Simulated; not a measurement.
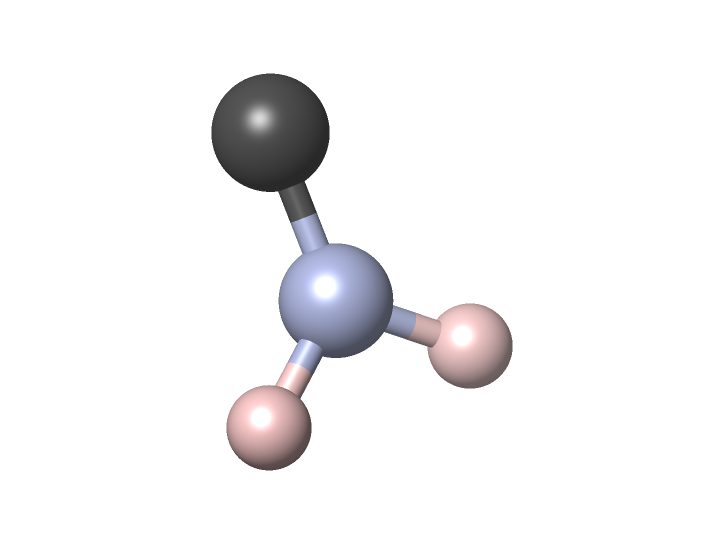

Every bond is drawn as one stick, whatever its order. Colours: carbon dark grey, nitrogen light blue, hydrogen pink.

Charge −1, singlet. The computed structure is the end point of a PBE0-D4/def2-TZVPD optimisation. No frequency run is at hand to confirm it as a minimum.

Describe the molecule.

Formula CH2N(-). This geometry has C2v symmetry. All atoms lie on one plane. Coordination: 1 N trigonal planar.

Run time: the PBE0-D4/def2-TZVPD run behind this (4 atoms in its input) took 5 s (wall time) on 2 threads of Arm Neoverse V2. The host was shared, and the program was a development build.
